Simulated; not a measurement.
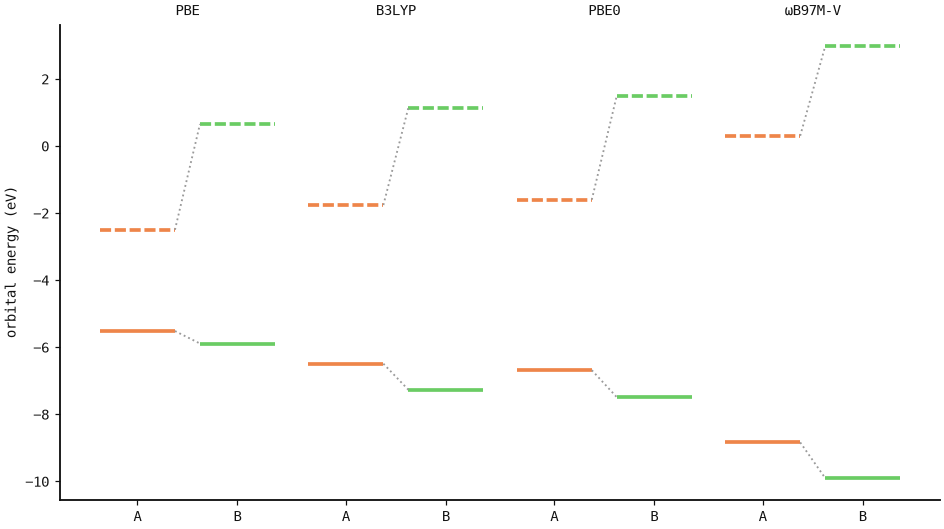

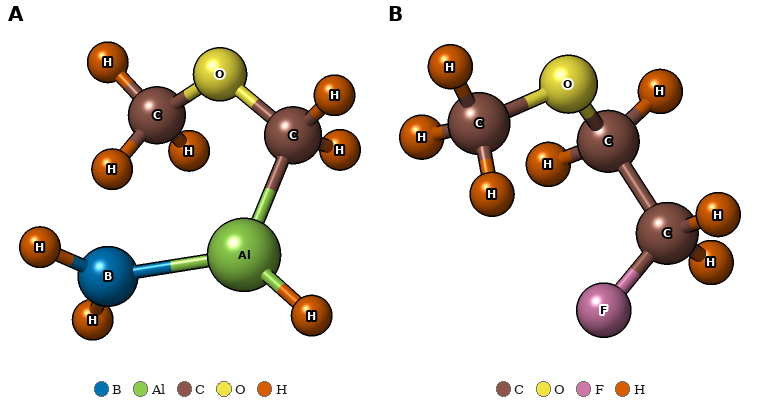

One change: A, C₂H₈AlBO (SMILES [BH2][AlH][CH2]OC), becomes B, C₃H₇FO (SMILES COCCF). AlBH₃ (bound through Al) on C is replaced by CH₂F (bound through C). HOMO (solid) and LUMO (dashed) computed in def2-TZVPP at PBE0-D4/def2-TZVP geometries, both minima by their frequencies, gas phase. Empty levels above zero depend strongly on the basis.

What does the change do to HOMO and LUMO?

PBE: the HOMO falls by 0.37 eV, the LUMO rises by 3.15 eV, and the separation goes from 3.02 to 6.55 eV. B3LYP: the HOMO falls by 0.78 eV, the LUMO rises by 2.90 eV, and the separation goes from 4.73 to 8.41 eV. PBE0: the HOMO falls by 0.80 eV, the LUMO rises by 3.11 eV, and the separation goes from 5.08 to 9.00 eV. ωB97M-V: the HOMO falls by 1.07 eV, the LUMO rises by 2.67 eV, and the separation goes from 9.14 to 12.88 eV.

Do the functionals agree on the effect?

They agree on the direction for both levels; the HOMO shift lies between −1.07 and −0.37 eV and the LUMO shift between 2.67 and 3.15 eV, while the separations themselves differ by up to 6.3 eV between functionals.

Caveats: one conformer of each flexible molecule.
